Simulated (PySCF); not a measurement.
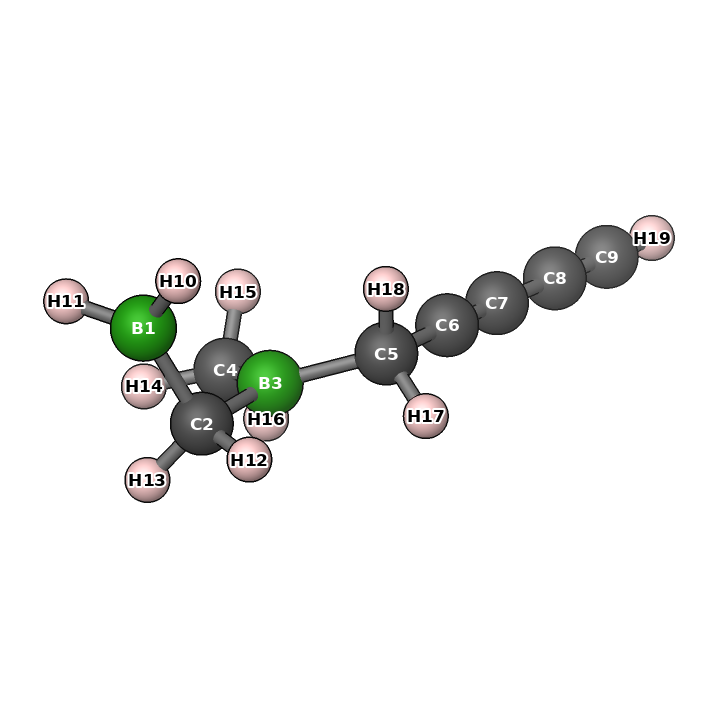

The computed structure is the end point of a GFN2-xTB optimisation. No frequency run is at hand to confirm it as a minimum. Electric field gradients from the ground-state density, PBE0/pcSseg-1 (PySCF 2.14.0), non-relativistic apart from any core potentials.

Give the largest field-gradient component, the quadrupole coupling constant and the asymmetry for 11B at B1 (Q = 40.59 mb), 11B at B3 (Q = 40.59 mb), 2H at H10 (Q = 2.86 mb), 2H at H11 (Q = 2.86 mb), 2H at H12 (Q = 2.86 mb), 2H at H13 (Q = 2.86 mb).

```csv
atom,V_zz (a.u.),e²qQ/h (MHz),η
B1,0.622,5.94,0.07
B3,0.557,5.31,0.15
H10,0.240,0.161,0.13
H11,0.241,0.162,0.12
H12,0.319,0.214,0.04
H13,0.320,0.215,0.04
```

The geometry is semi-empirical. Around B such bond lengths and angles can be off by a tenth of an ångström or more and by several degrees, and values that hang on the shape move with them.

Run time: the PBE0/pcSseg-1 NMR shielding run behind this (19 atoms in its input) took 66 s of wall time on one thread of Arm Neoverse N1, with a peak memory of 0.83 GiB. The host was shared with other jobs.
